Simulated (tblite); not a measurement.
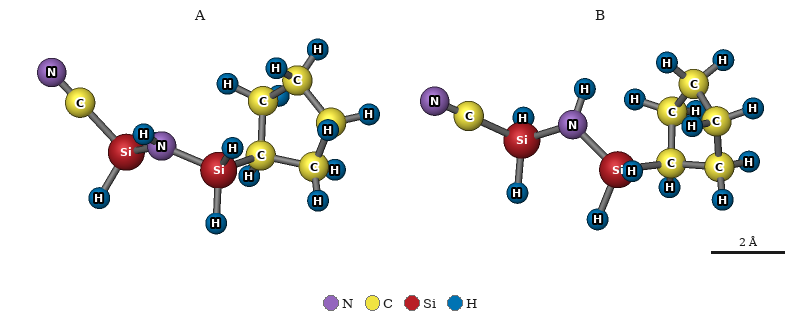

Two geometries of C₆H₁₄N₂Si₂, drawn at one scale. One is the start of a relaxation, the other its converged end. Style: ball-and-stick. Shown face on.

All numbers below come from GFN2-xTB geometry optimisation, gas phase in tblite 0.8.0. 

Question: Which geometry has the lower energy?

Answer: Structure A is the relaxed one. The atom that moves furthest after the best rigid fit is an H atom (2.03 Å). By element the largest moves are H 2.03 Å, N 1.60 Å, C 1.00 Å, Si 0.43 Å. Near-neighbour distances that change, for instance: N–Si 1.782 → 1.726 Å, C–Si 1.851 → 1.900 Å, C–Si 1.829 → 1.870 Å, C–C 1.492 → 1.530 Å. Bond angles that change, for instance: Si–N–Si 115.6° → 129.5°, N–Si–C 115.8° → 108.2°, H–C–H 114.6° → 107.9°. Among other motions, torsion angles change about C–Si by about 35°. After 184 geometry steps the energy has fallen by 16.7 kcal/mol.

Timing: the GFN2-xTB geometry optimisation behind this (24 atoms in its input) took 3.7 s (wall time) on one thread of Arm Neoverse N1, with a peak memory of 0.18 GiB. The host was shared, so the time is rough.
